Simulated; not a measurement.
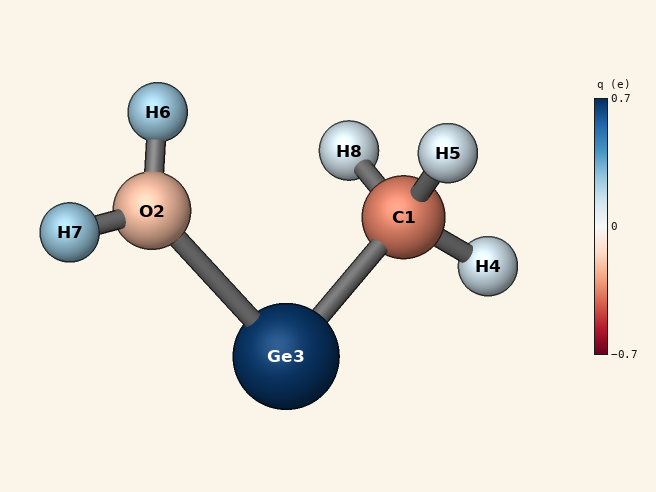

Atoms are coloured by their Mulliken charges. State: charge +1, singlet. The geometry was computed by an optimisation with PBE-D4/def2-SVP. No frequency run is at hand to confirm it as a minimum. Level of theory: RKS PBE-D4/def2-SVP.

**Which atom carries the highest charge (most positive or least negative)?**

Ge3 (0.68 e).

**And the lowest?**

C1 (−0.35 e).

Give the Mulliken charges atom by atom.

```tsv
atom	value (e)
C1	−0.35
O2	−0.21
Ge3	0.68
H4	0.13
H5	0.12
H6	0.25
H7	0.26
H8	0.12
```

Mulliken values depend strongly on the basis set and can even reverse the polarity of a bond.

Timing: the run behind this (8 atoms in its input) needed 92 s of wall time on 2 threads of Arm Neoverse V1. The host was shared, and the program was a development build.
